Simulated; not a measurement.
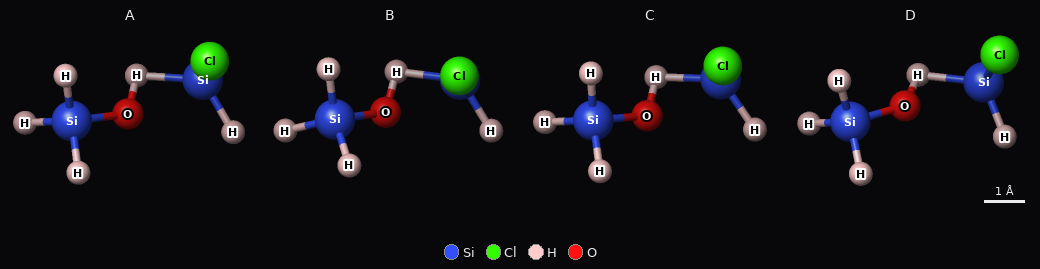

4 geometries from one constrained relaxation of Si2H5OCl, in shuffled order. A ball-and-stick model, seen from a free direction.

The reaction that was planned forms Si1–H3, Si1–O4 and breaks H3–O4 (atoms numbered from 1 in input order).

Level of theory: RKS PBE0-D4/def2-SVP. Set-up: held fixed: the distance between atoms 1 (Si) and 3 (H), the distance between atoms 1 (Si) and 4 (O), the distance between atoms 3 (H) and 4 (O), counting from 1; force threshold 0.04 eV/Å; at most 150 steps.

Q: Order the frames from highest to lowest energy.

A: D, A, C, B. They are steps 0, 4, 6, 11, at +25.6 kJ/mol, +4.07 kJ/mol, +1.93 kJ/mol relative to the last. The energy falls by 25.6 kJ/mol in 11 geometry steps. The largest force component left free by the constraints goes from 1.2 to 0.03 eV/Å. The forces were under the threshold at step 9 (counted from 0), but the run went on from there. The atom that moves furthest after the best rigid fit is the Cl atom (0.79 Å). By element the largest moves are Cl 0.79 Å, H 0.44 Å, O 0.41 Å, Si 0.14 Å. Some distances before and after: Si–Si 3.608 → 3.396 Å, O–Si 1.629 → 1.715 Å, Cl–Si 2.044 → 2.116 Å, H–Si 1.464 → 1.514 Å. Bond angles that change, for instance: H–O–Si 137.3° → 120.5°, Cl–Si–H 117.2° → 112.6°, H–Si–H 117.0° → 121.2°. Among other motions, groups turn about O–Si by about 45°.

Time and hardware: the PBE0-D4/def2-SVP run behind this (9 atoms in its input) needed 6.5 s of wall time on 4 threads of AMD EPYC 9R45. The command was `dft run in.yaml --threads 4 --pin off --events-out ev --progress --plain --max-ram 9574MiB`. The host was shared, and the program was a development build.
